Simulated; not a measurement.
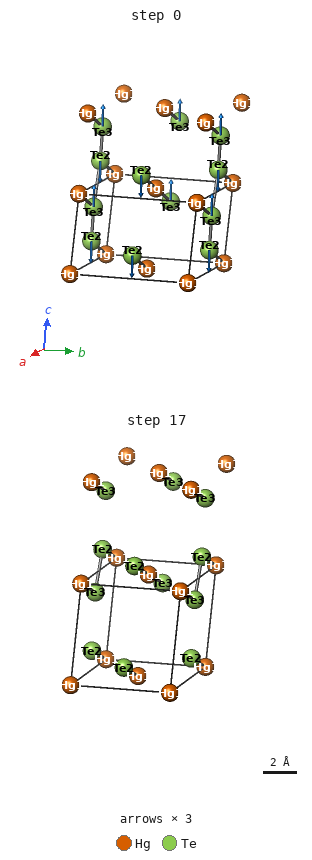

The structure of a crystal of HgTe2 (a generated structure, set up in C2/m) (coarse preliminary run) before (top) and after (bottom) a relaxation, at one scale. The blue arrows give the displacements (the part carried along by the change of the cell is left out), 3 times their true length.

A ball-and-stick model of the conventional cell (2 times the calculation's cell), repeated 1 × 1 × 2 with one cell outlined, seen slightly off an axis. Lengths and directions refer to the drawn axes.

These are results of DFT PBE, scalar-relativistic, plane waves, PAW, not measurements. Set-up: plane-wave cutoff 420 eV; k-point mesh 4 × 4 × 4; occupations gaussian; smearing width 0.1 eV; no spin polarisation; cell and atoms relaxed; force threshold 0.05 eV/Å; at most 80 steps.

**What changed between the two?**

Over 14 accepted moves (17 points after the start) the energy falls by 4.138 eV per cell of the calculation. Largest force component: 14 eV/Å at the start, 0.034 eV/Å at the end. The pressure goes from 18.95 to 0.03 GPa. The line search rejected the trial step at point 9 of the run. At 2 points the geometry stayed and the basis and grid were re-selected for the new cell (energy shift of 32.5 meV per cell of the calculation at most each time). The largest moves relative to the cell, 0.48 Å, are those of Te2 and Te3. Te2 goes roughly along [−1 0 −3]. Hg stays in place. Cell: a 6.421 → 6.331 Å (−1.4 %), b 7.841 → 6.609 Å (−15.7 %), c 5.055 → 6.375 Å (+26.1 %), β 108.5° → 110.9°. Volume +3.2 %. Near-neighbour distances that change, for instance: Te2–Te3 2.147 → 3.660 Å, Hg1–Te2 2.934 → 2.715 Å, Te2–Te3 (another image) 2.943 → 2.797 Å. Bonds break, among them: Te2–Te3 (2.15 → 3.66 Å). Bond angles that change, for instance: Hg1–Te2–Te3 86.9° → 95.2°. The space group stays C2/m (No. 12).

A run of the PBE cell relaxation behind this (3 atoms in its input) took 56 s of wall time on 2 threads of Arm Neoverse V1, with a peak memory of 0.43 GiB. The command was `dft run input.yaml --threads 2 --pin off --max-ram 6144MiB --backend cpu --events-out ev --progress --plain --runs-dir out`. The host was shared, so the time is rough. The program was a development build.
